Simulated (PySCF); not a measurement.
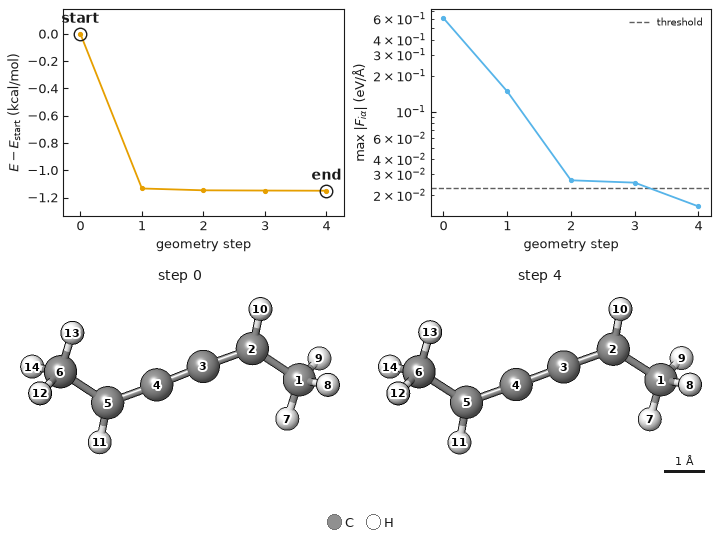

First and last geometry of a relaxation of C6H8, with the history of the run. The picture is a ball-and-stick view, seen at a tilt.

The start comes from GFN2-xTB.

The calculation used PBE0-D3(BJ)/def2-SVP geometry optimisation, gas phase in PySCF 2.14.0, density-fitted response routines. 

### Did the run converge, and what did it change?

It converged. The largest move after the best rigid fit is that of H7, 0.065 Å. By element the largest moves are H 0.065 Å, C 0.039 Å. Some distances before and after: C3–C4 1.258 → 1.274 Å, C2–H10 1.084 → 1.098 Å, C2–C3 1.311 → 1.323 Å, C1–H7 1.087 → 1.098 Å. Over 4 geometry steps the energy falls by 1.15 kcal/mol. Largest force component: 0.61 eV/Å at the start, 0.016 eV/Å at the end.

Run time: the PBE0-D3(BJ)/def2-SVP geometry optimisation behind this (14 atoms in its input) took 25 s of wall time on one thread (processor not recorded).
